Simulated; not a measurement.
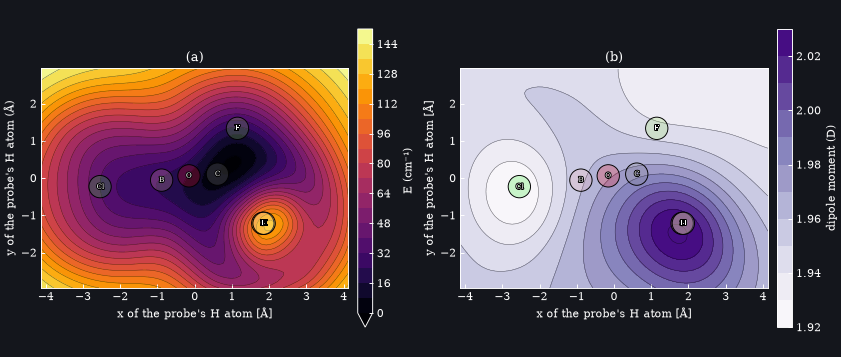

CHBClFOS (SMILES FC1(S)OB1Cl) with the probe H2. 
- The probe is moved over a plane parallel to the molecule's main plane, 3.70 Å above it.
- First axis: x of the probe's H atom. Second axis: y of the probe's H atom.
- Nothing is relaxed (molecule and probe rigid, the probe upright with H nearest the plane).
- Grid: 15 × 11 points.
- Points are written as (first, second).
- Energies are in cm⁻¹, from the lowest grid point.
- These are results of an electronic-structure code, RKS B3LYP-D4/def2-SVPD, not measurements.

Panel (a) is the energy; panel (b) is the computed dipole moment, in D.

Drawn: filled contours, labelled circles for the molecule's atoms, projected on the plane. Between grid points the surface is interpolated.

Question: How does the dipole moment vary over the map, and what is it at the lowest grid point?

Answer: Leaving out the highest fifth of the energies, it runs from 1.92 D at (−2.95 Å, −0.59 Å) to 2.03 D at (1.77 Å, −1.77 Å). At the lowest grid point, (1.18 Å, 0.59 Å), it is 1.96 D.

Cost: the run behind this (9 atoms in its input) needed 13 min of wall time on one thread of AMD EPYC 9R45 (Zen 5). Command: `dft run input.yaml --threads 1 --pin off --max-ram 2560MiB --backend cpu --events-out ev --progress --plain --runs-dir out`. The host was shared with other jobs. The program was a development build.
